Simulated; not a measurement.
# How the atoms of CdF₂ vibrate

CdF₂, trigonal, space group P3̄m1 (No. 164); a = 3.541 Å and c = 4.253 Å. The arrows show how the atoms move in one of the vibrations at the zone centre; half a period later all arrows turn round. Modes computed with PBE+d3bjatm by linear response (a plane-wave cutoff of 420 eV and 9 × 9 × 6 k-points), at the computed lattice constants.

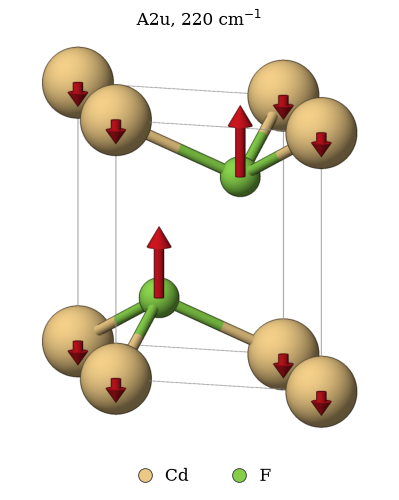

The A2u mode at 220 cm⁻¹: F has 75 % of the kinetic energy. It absorbs infrared light. The electric field that a polar vibration sets up near the zone centre splits off a longitudinal mode at a higher frequency, which isn't drawn here.

This is a hypothetical crystal: its structure was drawn up for calculations, not measured.

The run (DFPT phonons, PBE+D3, CdF2, 3 atoms, k-mesh 9×9×6, cutoff 420 eV) took 53 s on 2 threads of Arm Neoverse V2, shared host.
